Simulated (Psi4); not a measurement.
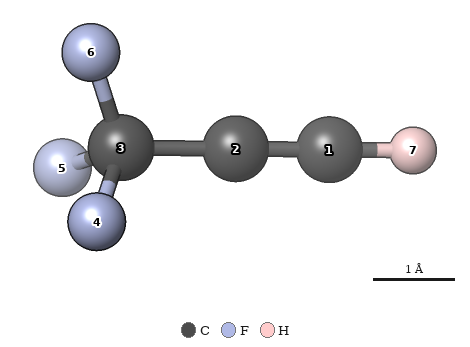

The structure (ball-and-stick view, seen at a tilt; atoms are numbered from 1 in the order of the input).

C₃HF₃ (charge +1): energy and gradient calculation

C₃HF₃, charge +1, multiplicity 2, computed with SVWN5/cc-pVDZ, UKS (Psi4 1.11).

The run did not end well. The geometry is that of the parent species in another charge or spin state. The geometry comes from this level: PBE0-D4/def2-TZVP.

**Log**
```
Psi4 1.11 release

gradient() will perform analytic gradient computation.

   => Loading Basis Set <=

    Name: CC-PVDZ
    Role: ORBITAL
    Keyword: BASIS

         ---------------------------------------------------------
                                   SCF
                              UKS Reference
                        1 Threads,   2098 MiB Core
         ---------------------------------------------------------

  ==> Geometry <==

    Molecular point group: c1
    Full point group: C1

    Geometry (in Angstrom), charge = 1, multiplicity = 2:

       Center              X                  Y                   Z               Mass
    ------------   -----------------  -----------------  -----------------  -----------------
         C            1.240120000000    -1.224310000000     0.056870000000    12.000000000000
         C            0.389860000000    -0.384860000000     0.017830000000    12.000000000000
         C           -0.649470000000     0.641190000000    -0.029790000000    12.000000000000
         F           -1.829820000000     0.117340000000    -0.368360000000    18.998403162730
         F           -0.353670000000     1.586810000000    -0.924540000000    18.998403162730
         F           -0.794980000000     1.236310000000     1.156350000000    18.998403162730
         H            1.997970000000    -1.972480000000     0.091640000000     1.007825032230

  Running in c1 symmetry.

  Rotational constants: A =      0.19092  B =      0.07905  C =      0.07905 [cm^-1]
  Rotational constants: A =   5723.49061  B =   2369.91924  C =   2369.91538 [MHz]
  Nuclear repulsion =  231.021486174478355

  Charge       = 1
  Multiplicity = 2
  Electrons    = 45
  Nalpha       = 23
  Nbeta        = 22

  ==> Algorithm <==

  SCF Algorithm Type is PK.
  DIIS enabled.
  MOM disabled.
  Fractional occupation disabled.
  Guess Type is SAP.
  Energy threshold   = 1.00e-09
  Density threshold  = 1.00e-06
  Integral threshold = 1.00e-12

  ==> Primary Basis <==

  Basis Set: CC-PVDZ
    Blend: CC-PVDZ
    Number of shells: 39
    Number of basis functions: 89
    Number of Cartesian functions: 95
    Spherical Harmonics?: true
    Max angular momentum: 2

  ==> DFT Potential <==

   => LibXC <=

    Version 7.1.2

   => Composite Functional: SVWN5 <=

    Slater exchange
    Vosko, Wilk & Nusair (VWN5)

    Deriv               =              1
    GGA                 =          FALSE
    Meta                =          FALSE

    Exchange Hybrid     =          FALSE
    MP2 Hybrid          =          FALSE

   => Exchange Functionals <=

    1.0000         XC_LDA_X

   => Correlation Functionals <=

    1.0000     XC_LDA_C_VWN

   => LibXC Density Thresholds  <==

    XC_LDA_C_VWN:  1.00E-15
    XC_LDA_X:  1.00E-15

   => Molecular Quadrature <=

    Radial Scheme          =       TREUTLER
    Pruning Scheme         =           NONE
    Nuclear Scheme         =       TREUTLER

    Blocking Scheme        =         OCTREE
    BS radius alpha        =              1
    Pruning alpha          =              1
    Radial Points          =             99
    Spherical Points       =            590
    Total Points           =         388270
    Total Blocks           =           2795
    Max Points             =            256
    Max Functions          =             89
    Weights Tolerance      =       1.00E-15

  ==> Integral Setup <==

  Using in-core PK algorithm.
   Calculation information:
      Number of atoms:                   7
      Number of AO shells:              39
      Number of primitives:            137
      Number of atomic orbitals:        95
      Number of basis functions:        89

      Integral cutoff                 1.00e-12
      Number of threads:                 1

  Performing in-core PK
  Using 16044030 doubles for integral storage.
  We computed 282852 shell quartets total.
  Whereas there are 304590 unique shell quartets.

  ==> DiskJK: Disk-Based J/K Matrices <==

    J tasked:                  Yes
    K tasked:                   No
    wK tasked:                  No
    Memory [MiB]:             1368
    Schwarz Cutoff:          1E-12

  Cached 100.0% of DFT collocation blocks in 0.200 [GiB].

  Minimum eigenvalue in the overlap matrix is 3.0132192149E-04.
  Reciprocal condition number of the overlap matrix is 7.4302172706E-05.
    Using symmetric orthogonalization.

  ==> Pre-Iterations <==

  ==> SAP guess <==

   => Molecular Quadrature <=

    Radial Scheme          =       TREUTLER
    Pruning Scheme         =           NONE
    Nuclear Scheme         =       TREUTLER

    Blocking Scheme        =         OCTREE
    BS radius alpha        =              1
    Pruning alpha          =              1
    Radial Points          =             99
    Spherical Points       =            590
    Total Points           =         388270
    Total Blocks           =           2795
    Max Points             =            256
    Max Functions          =             89
    Weights Tolerance      =       1.00E-15

   -------------------------------------------------------
    Irrep   Nso     Nmo     Nalpha   Nbeta   Ndocc  Nsocc
   -------------------------------------------------------
     A         89      89      23      22      22       1
   -------------------------------------------------------
    Total      89      89      23      22      22       1
   -------------------------------------------------------

  ==> Iterations <==

                        Total Energy        Delta E     RMS |[F,P]|

   @UKS iter   1:  -410.07016650943012   -4.10070e+02   1.56274e-02 DIIS/ADIIS
   @UKS iter   2:  -408.89901227032516    1.17115e+00   2.35688e-02 DIIS/ADIIS/DAMP=30%
   @UKS iter   3:  -410.46889055144902   -1.56988e+00   4.74229e-03 DIIS/ADIIS/DAMP=30%
   @UKS iter   4:  -411.18355258650615   -7.14662e-01   9.83315e-03 DIIS/ADIIS/DAMP=30%
   @UKS iter   5:  -409.95405929984372    1.22949e+00   5.63969e-03 DIIS/ADIIS/DAMP=30%
   @UKS iter   6:  -410.99941518698080   -1.04536e+00   3.38614e-03 DIIS/ADIIS/DAMP=30%
   @UKS iter   7:  -410.94129554812838    5.81196e-02   2.84728e-03 DIIS/ADIIS/DAMP=30%
   @UKS iter   8:  -410.97450463786066   -3.32091e-02   2.20807e-03 DIIS/ADIIS/DAMP=30%
   @UKS iter   9:  -411.01847634133082   -4.39717e-02   1.57388e-03 DIIS/ADIIS/DAMP=30%
   @UKS iter  10:  -411.03130450556364   -1.28282e-02   9.77973e-04 DIIS/ADIIS/DAMP=30%
[... 130 lines of further cycles ...]
   @UKS iter 141:  -410.98847460829722    3.33175e-02   4.45496e-04 DIIS/ADIIS/DAMP=30%
   @UKS iter 142:  -411.03156409134817   -4.30895e-02   1.09083e-03 DIIS/ADIIS/DAMP=30%
   @UKS iter 143:  -411.01797333267228    1.35908e-02   1.08475e-03 DIIS/ADIIS/DAMP=30%
   @UKS iter 144:  -410.99022703755844    2.77463e-02   2.91141e-04 DIIS/ADIIS/DAMP=30%
   @UKS iter 145:  -411.00953040328750   -1.93034e-02   3.57128e-04 DIIS/ADIIS/DAMP=30%
   @UKS iter 146:  -411.01588281449489   -6.35241e-03   5.90417e-04 DIIS/ADIIS/DAMP=30%
   @UKS iter 147:  -411.02764697216509   -1.17642e-02   9.75080e-04 DIIS/ADIIS/DAMP=30%
   @UKS iter 148:  -411.00169107328423    2.59559e-02   6.86417e-04 DIIS/ADIIS/DAMP=30%
   @UKS iter 149:  -411.00759527335174   -5.90420e-03   6.57549e-04 DIIS/ADIIS/DAMP=30%
   @UKS iter 150:  -411.00765435986148   -5.90865e-05   5.12111e-04 DIIS/ADIIS/DAMP=30%

PsiException: Could not converge SCF iterations in 150 iterations.

  Failed to converge.
```

**Standard output**
```
psi4.driver.p4util.exceptions.SCFConvergenceError: Could not converge SCF iterations in 150 iterations.
```

The run was set up as follows.

**Input file (run.py)**
```python
import psi4

psi4.set_memory(2200000000)
psi4.set_num_threads(1)
psi4.set_output_file('c3hf3.out', False)

with open('c3hf3.xyz') as f:
    atoms = ''.join(f.readlines()[2:])
mol = psi4.geometry('1 2\n' + atoms + 'symmetry c1\nno_reorient\nno_com')

options = {'basis': 'cc-pVDZ', 'reference': 'uks', 'puream': True, 'e_convergence': 1e-09, 'd_convergence': 1e-06, 'scf_type': 'pk', 'dft_radial_points': 99, 'dft_spherical_points': 590, 'maxiter': 150, 'damping_percentage': 30, 'guess': 'sap'}
psi4.set_options(options)

result, w = psi4.gradient('scf', dft_functional={"name": "SVWN5", "x_functionals": {"LDA_X": {}}, "c_functionals": {"LDA_C_VWN": {}}}, molecule=mol, return_wfn=True)
psi4.oeprop(w, 'LOWDIN_CHARGES', 'MAYER_INDICES', 'QUADRUPOLE')
print('gradient / Eh bohr^-1')
print(result.np.round(6))
print(f'energy = {w.energy():.10f} Eh')
```

**File c3hf3.xyz**
```
7
C3HF3
C      1.240120    -1.224310     0.056870
C      0.389860    -0.384860     0.017830
C     -0.649470     0.641190    -0.029790
F     -1.829820     0.117340    -0.368360
F     -0.353670     1.586810    -0.924540
F     -0.794980     1.236310     1.156350
H      1.997970    -1.972480     0.091640
```

Run as:
```bash
python run.py
```

**Outcome**

```csv
quantity,value
outcome,not converged
hardware,"1 thread of Intel Xeon (Sapphire Rapids), 32 GiB of memory available, shared host"
wall time,2.1 min
peak memory,0.62 GiB
```

**What went wrong**

The run did not converge: “psi4.driver.p4util.exceptions.SCFConvergenceError: Could not converge SCF iterations in 150 iterations.” Its last values are not results.
